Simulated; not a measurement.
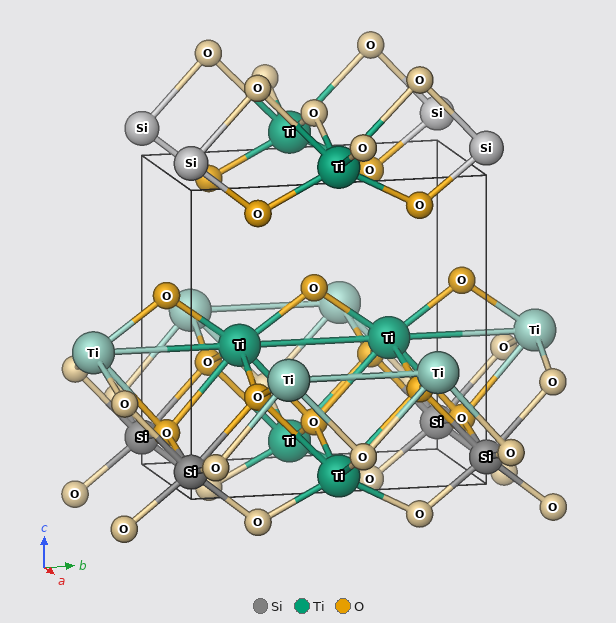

A ball-and-stick rendering, viewed slightly off an axis. Atoms at the boundary of the conventional unit cell (the box) are drawn once for each face, edge or corner they touch. Outside the box, the atoms bonded to those within are drawn, in fainter colours.

Ti$_{3}$SiO$_{8}$, space group Pmm2 (No. 25), a = 3.639 Å, b = 5.878 Å, c = 6.046 Å, α = 90.00°, β = 90.00°, γ = 90.00°. The initial geometry was a structure type filled with these elements by a generator (whether the compound takes this form wasn't checked). Earlier steps of the study, as a rule a relaxation of our own, may have changed the cell and positions, so they can lie some per cent off the listed ones. The program was used for an electronic-structure calculation on it.

This one geometry was computed with an electronic-structure code (DFT, plane waves, PAW) at four levels of theory: PBE, PBE0, r2SCAN and HSE06. It was relaxed beforehand with r2SCAN.

### Which level gives the highest pressure at this volume, and what does that say about its equilibrium volume?

Highest: PBE (5.4 GPa), which points to the largest equilibrium volume. Lowest, with the smallest volume: PBE0 (-2.3 GPa) and HSE06 (-2.2 GPa). Levels within 0.5 GPa of each other can't be told apart.

### How does the band gap change with the level of theory?

PBE: a gap of 2.94 eV, indirect; r2SCAN: a gap of 3.30 eV, indirect; HSE06: a gap of 4.53 eV, indirect; PBE0: a gap of 5.29 eV, indirect.

### Collect the results in a table.

| level | cutoff (eV) | k-mesh of the run's cell | gap (eV) | pressure (GPa) |
| --- | --- | --- | --- | --- |
| PBE | 420 | 8×4×4 | 2.94 | 5.4 |
| PBE0 | 420 | 4×4×4 | 5.29 | -2.3 |
| r2SCAN | 500 | 8×4×4 | 3.30 | 0.0 |
| HSE06 | 420 | 4×4×4 | 4.53 | -2.2 |

Gaps are taken on the k-mesh, the band path or extra points of each run.

Wall times with 12 atoms in the input: r2SCAN single point, 7.3 s; PBE band structure, 11 s; HSE06 single point, 77 s; PBE0 single point, 2.3 min. They ran on one NVIDIA H100 GPU, with 2 threads of AMD EPYC 7R13 (Zen 3). This isn't a like-for-like benchmark. The hosts were shared, and the program was a development build.
